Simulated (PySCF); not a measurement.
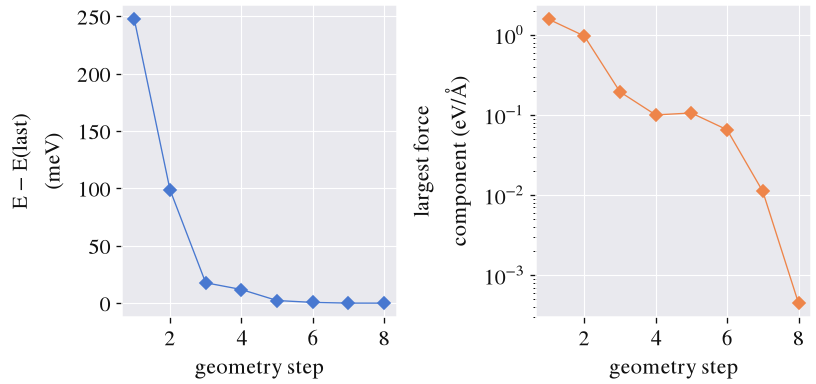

History of a geometry optimisation. The start has point group C2v, which is kept. A held symmetry can leave a saddle point.

System: TiI2 molecule.
Method: RKS-based PBE0, Ti def2-SVP, I def2-SVP with ECP28; non-relativistic Hamiltonian with scalar-relativistic core potentials; density fitting in PySCF 2.14.0.

**How did the optimisation end?**

The optimisation met its thresholds at geometry 8, counting the start as the first. The energy fell by about 250 meV from the first step to the last. The largest force component goes from about 1.6 eV/Å at the start to 4 × 10⁻⁴ eV/Å at the end.

**By which step was nine tenths of the energy gained?**

By step 3 of 8.

Timing: the PySCF run behind this (3 atoms in its input) took 27 s of wall time on 4 threads (processor not recorded).
